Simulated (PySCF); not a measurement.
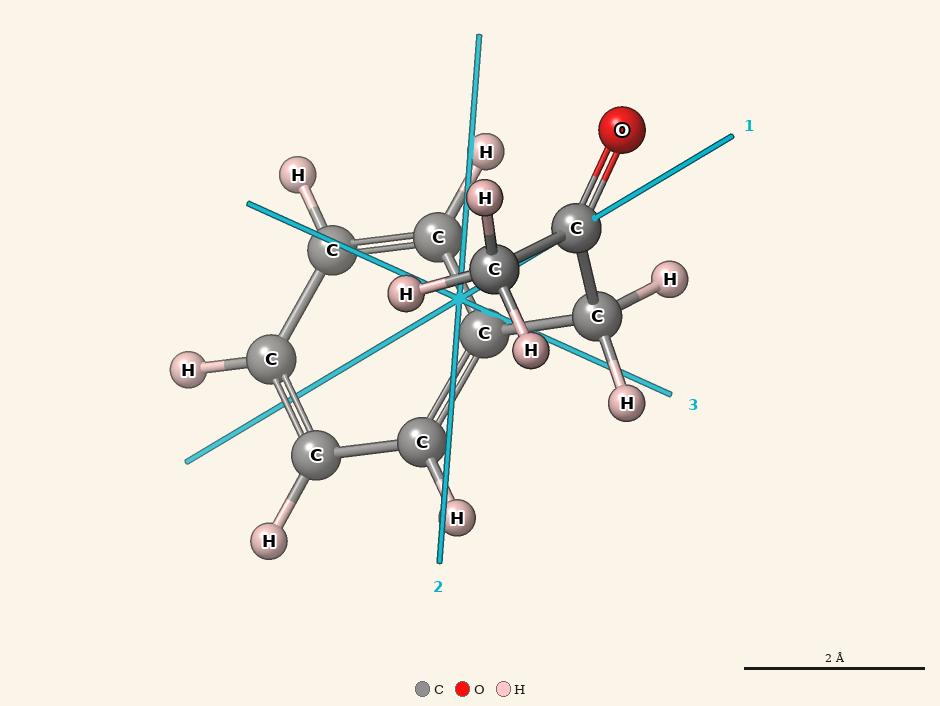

The three principal axes of inertia are drawn and numbered. Distant atoms are faded towards the background colour. Computed geometry: PBE0-D3(BJ)/def2-SVP optimisation. No frequency run is at hand to confirm it as a minimum. Masses are those of the most abundant isotopes; constants are for the rigid equilibrium geometry.

Q: Which line is the a axis (least moment of inertia), which b and which c?

A: a is line 1, b is line 2, c is line 3; the moments are 177, 605, 673 u Å².

Q: What kind of rotor is it, and what are its rotational constants in GHz?

A: An asymmetric top (C1): A = 2.86, B = 0.835, C = 0.751 GHz. Ray's parameter κ is −0.92, close to the prolate limit.

The PBE0-D3(BJ)/def2-SVP geometry optimisation behind this (20 atoms in its input) needed 2 min on one thread (processor not recorded).
